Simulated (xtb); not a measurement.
# GFN0-xTB run of C3H7AsGe (SMILES C#[C][GeH]([CH3])[AsH2])

Aim: the electronic atomisation energy of C3H7AsGe at GFN0-xTB, from 5 runs. 

The calculation is run with xtb 6.7.1.

6 further runs of the same task are left out: 6 set aside as unsound or not needed.

## 1. The system as given

C3H7AsGe has 12 atoms, charge 0, and is taken as a singlet. SMILES: `C#[C][GeH]([CH3])[AsH2]`. Geometry: a GFN2-xTB relaxation, a rough one for these elements and not checked as a minimum. This is one conformer, not always the lowest.

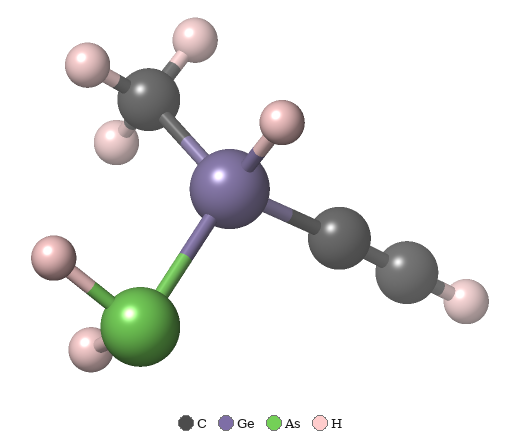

The structure, seen from a chosen angle (carbon dark grey, germanium purple, arsenic green, hydrogen pink).

## 2. Energy and forces at GFN0-xTB

mol.xyz reads:

```xyz
12

C     -2.56712     1.27734     0.72405
C     -1.41892     0.94110     0.59822
Ge     0.40435     0.42912     0.32312
C      0.47196    -1.55292     0.45346
As     1.23289     1.37216    -1.72557
H     -3.57351     1.56348     0.84783
H      1.10922     0.99753     1.55428
H      0.06767    -1.89233     1.40228
H      1.49665    -1.90735     0.36914
H     -0.11111    -2.00360    -0.34626
H      0.47545     0.33806    -2.51170
H      2.41247     0.43741    -1.68885
```

Run with:

```console
$ xtb mol.xyz --grad --gfn0 -P 1 | tee xtb.out
```

The program printed:

```text
* xtb version 6.7.1
[...]
          :  # basis functions                  46          :
[...]
          :  # electrons                        28          :
[...]
 Zeroth order Hamiltonian       ...        0 min,  0.001 sec ( 10.812%)
[...]
         ::                     SUMMARY                     ::
         :::::::::::::::::::::::::::::::::::::::::::::::::::::
         :: total energy             -14.706777489361 Eh    ::
         :: gradient norm              0.021161154271 Eh/a0 ::
         :: HOMO-LUMO gap              4.648983818206 eV    ::
         ::.................................................::
         :: H0 energy                -14.826500911021 Eh    ::
         :: repulsion energy           0.231503750424 Eh    ::
         :: electrostat energy        -0.108308806975 Eh    ::
         :: -> Gsolv                   0.000000000000 Eh    ::
         ::    -> Gsasa                0.000000000000 Eh    ::
         ::    -> Gshift               0.000000000000 Eh    ::
         :: dispersion energy         -0.003471521788 Eh    ::
         :: short-range corr.          0.000000000000 Eh    ::
         :: add. restraining           0.000000000000 Eh    ::
         :: total charge              -0.000000000000 e     ::
         :::::::::::::::::::::::::::::::::::::::::::::::::::::
[...]
        14        2.0000           -0.4149535             -11.2915 (HOMO)
        15                         -0.2441065              -6.6425 (LUMO)
[...]
          | TOTAL ENERGY              -14.706777489361 Eh   |
          | GRADIENT NORM               0.021161154271 Eh/α |
          | HOMO-LUMO GAP               4.648983818206 eV   |
           -------------------------------------------------
[...]
```

Standard error:

```text
normal termination of xtb
```

Wall time 0.059 s (1 thread of Intel Xeon Platinum 8175M at 2.50GHz (Skylake/Cascade Lake), shared host).

## 3. The As atom: a single-point energy at GFN0-xTB

detailed.inp reads:

```
$chrg 0
$spin 3
$end
```

struc.xyz reads:

```xyz
1

As     0.00000     0.00000     0.00000
```

Run the same way, it converges to -2.35969 Eh (log not shown).

## 4. The C atom: the energy at GFN0-xTB

input.xyz reads:

```xyz
1
C
C      0.00000000     0.00000000     0.00000000
```

Run the same way, it converges to -1.87986 Eh (log not shown).

## 5. The Ge atom: the energy at GFN0-xTB

start.xyz reads:

```xyz
1
Ge
Ge     0.00000     0.00000     0.00000
```

Run the same way, it converges to -1.82031 Eh (log not shown).

## 6. The H atom: the energy at GFN0-xTB

input.inp reads:

```
$chrg 0
$spin 1
$end
```

coord reads:

```
$coord
      0.000000000000      0.000000000000      0.000000000000  h
$end
```

Run the same way, it converges to -0.43814 Eh (log not shown).

## 7. Summary of results

Level: GFN0-xTB.

```
                                quantity         value
                  molecule: total energy  -14.70678 Eh
                 molecule: dipole moment        0.72 D
                   molecule: HOMO energy     -11.29 eV
                   molecule: LUMO energy      -6.64 eV
                 molecule: HOMO–LUMO gap       4.65 eV
             molecule: dispersion energy  -9.11 kJ/mol
      molecule: largest force on an atom    0.547 eV/Å
molecule: mean polarisability (D4 model)    97.2 bohr³
                   As atom: total energy   -2.35969 Eh
                  As atom: dipole moment        0.00 D
    As atom: HOMO energy (partly filled)     -10.20 eV
                    As atom: LUMO energy      -0.15 eV
 As atom: mean polarisability (D4 model)    31.0 bohr³
                    C atom: total energy   -1.87986 Eh
                   C atom: dipole moment        0.00 D
     C atom: HOMO energy (partly filled)      -9.80 eV
                     C atom: LUMO energy      -9.80 eV
  C atom: mean polarisability (D4 model)    12.3 bohr³
                   Ge atom: total energy   -1.82031 Eh
                  Ge atom: dipole moment        0.00 D
    Ge atom: HOMO energy (partly filled)      -9.18 eV
                    Ge atom: LUMO energy      -9.18 eV
 Ge atom: mean polarisability (D4 model)    41.6 bohr³
                    H atom: total energy   -0.43814 Eh
                   H atom: dipole moment        0.00 D
     H atom: HOMO energy (partly filled)     -11.92 eV
           electronic atomisation energy     49.531 eV
```

In words: The method runs without spin polarisation, so open shells lack the exchange term that lowers high spin: such energies come out too high. The largest force (molecule) is 0.55 eV/Å: the shape isn't a stationary point for this species at this level. Taking the molecule apart into free atoms costs 49.53 eV (1142 kcal/mol), before zero-point energy and without spin-orbit coupling. Tight-binding and semi-empirical models aren't fitted to free atoms, so this value can be far from the true one.
